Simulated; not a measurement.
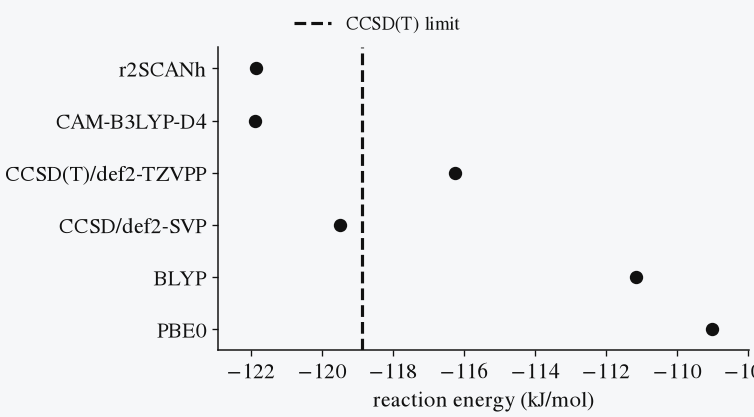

Electronic reaction energy of CH₆Al₂O ([CH3][Al]([OH])[AlH2]) + H₂S (S) → CH₅AlOS ([CH3][Al]([OH])[SH]) + AlH₃ ([AlH3]) (SMILES in brackets) at several levels (functionals in def2-TZVPP unless a basis is named), isolated molecules at PBE0-D4 triple-zeta geometries, minima by their frequencies, no zero-point or thermal terms. The line is frozen-core CCSD(T) at the basis limit (MP2 extrapolated from triple and quadruple zeta, plus CCSD(T) less MP2 in a smaller set). No dispersion term is added to r2SCANh, BLYP and PBE0. The distance of CCSD(T)/def2-TZVPP and CCSD/def2-SVP to the limit includes basis error.

**What range do the values span, the line included?**

From −121.9 kJ/mol (CAM-B3LYP-D4) to −109.0 kJ/mol (PBE0).

**Give the values.**

```csv
level,kJ/mol,less CCSD(T) limit
r2SCANh,−121.9,−3.0
CAM-B3LYP-D4,−121.9,−3.0
CCSD(T)/def2-TZVPP,−116.3,2.6
CCSD/def2-SVP,−119.5,−0.6
BLYP,−111.2,7.7
PBE0,−109.0,9.9
CCSD(T) limit,−118.9,0.0
```
